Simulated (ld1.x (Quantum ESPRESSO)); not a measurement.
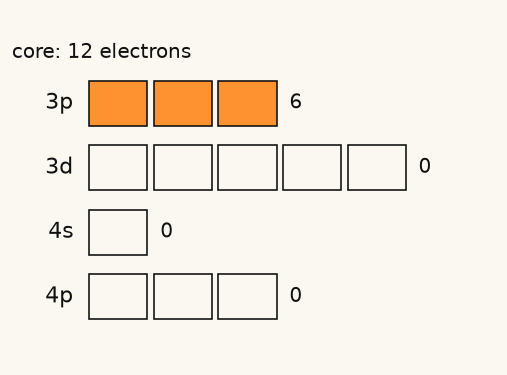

*The valence shells of the reference configuration: a box for each of the 2l + 1 orbitals, shaded by the share of the shell that is filled, with the electron count at the right. The shells are those of the unaltered input.*

# Pseudopotential generation for Ca

Calcium (Ca, Z = 20), core [Ne] 3s2, reference valence 3p6 3d0 4s0 4p0 (an ion of charge +2), valence charge 8. (This line and the method describe the unaltered input from which the odd one was made.) Level asked for: PAW potential, PW91, fully relativistic, made with ld1.x (Quantum ESPRESSO) 7.5.

**The input**
```
 &input
   title='Ca', zed=20., rel=2, dft='PW91', iswitch=3,
   config='[Ar] 3d0 4s0 4p0', rel_dist='average',
   nld=5, rlderiv=3.75, eminld=-5.0, emaxld=5.0, deld=0.02
 /
 &inputp
   pseudotype=3, lpaw=.true., tm=.true., lloc=-1,
   nlcc=.true., new_core_ps=.true., rcore=1.15,
   which_augfun='PSQ', rmatch_augfun_nc=.true.,
   file_pseudopw='Ca.UPF', file_wfcaegen='ae.wfc', file_wfcncgen='nc.wfc', file_beta='beta', file_chi='chi', file_wfcusgen='us.wfc'
 /
6
4S  1  0   0.00   0.00  2.30  2.70  0.0
4S  1  0   0.00  -0.15  2.30  2.70  0.0
3P  2  1   6.00   0.00  1.65  1.70  0.0
4P  3  1   0.00   0.00  1.65  1.70  0.0
3D  3  2   0.00   0.00  3.15  3.45  0.0
3D  3  2   0.00  -0.70  3.15  3.45  0.0
 &test
   configts(1)='3p6 3d0 4s0 4p0'
 /
```

Hardware: 1 CPU thread, shared host.

Launched with:
```bash
ld1.x < Ca.in > Ca.out
```

**Log**
```
     Program LD1 v.7.5

 %%%%%%%%%%%%%%%%%%%%%%%%%%%%%%%%%%%%%%%%%%%%%%%%%%%%%%%%%%%%%%%%%%%%%%%%%%%%%%
     Error in routine ld1_readin (1):
     rcloc must be positive
 %%%%%%%%%%%%%%%%%%%%%%%%%%%%%%%%%%%%%%%%%%%%%%%%%%%%%%%%%%%%%%%%%%%%%%%%%%%%%%

     stopping ...
```

**What the run reported**

```
quantity                   value
 outcome  refused by the program
```

**Diagnosis**

One thing in this input was made wrong on purpose: rcloc left out although the local part is a smoothed all-electron potential. The generator stopped with the message “ld1_readin: rcloc must be positive”.

The run behind this lasted 0.53 s of wall time on one thread (processor not recorded).
